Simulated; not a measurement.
# Cl on Al(100): the work function

The potential energy of an electron, averaged over planes parallel to the surface, for a clean slab of Al(100) and one with Cl on its upper face (PBE). Zero is each slab's Fermi level.

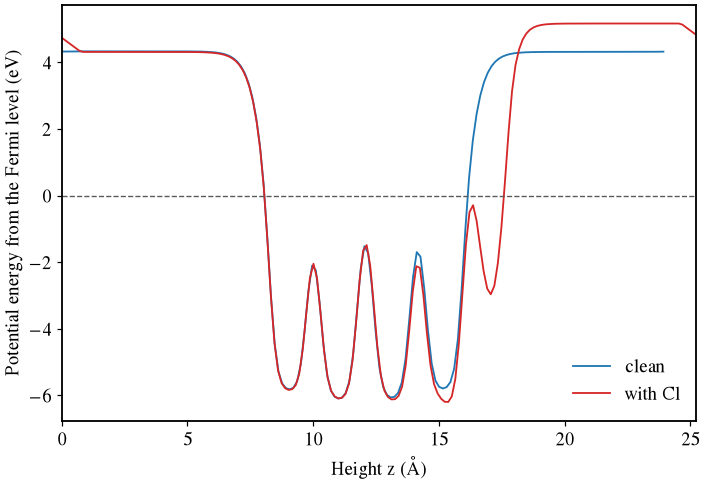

There is one Cl atom to 16.4 Å² of surface. Cl raises the work function of the covered face from 4.32 to 5.17 eV; the bare lower face of the same slab stays at 4.31 eV. A rise means that the layer carries a dipole with its negative end outwards, of 0.08 e Å for each adsorbate. The slopes at the cell's edges are the counter-step of the dipole correction.

Values given without a source come from calculations.

Measured cost of the runs behind these results (PBE, cutoff 420 eV), all on 4 threads of Arm Neoverse V1, shared host:

| run | formula | atoms | k-mesh | wall time |
| --- | --- | --- | --- | --- |
| relaxation of atoms | Al | 4 | 10×10×1 | 3.9 s |
| relaxation of atoms and DOS | Al8Cl | 18 | 5×5×1 | 78 s |
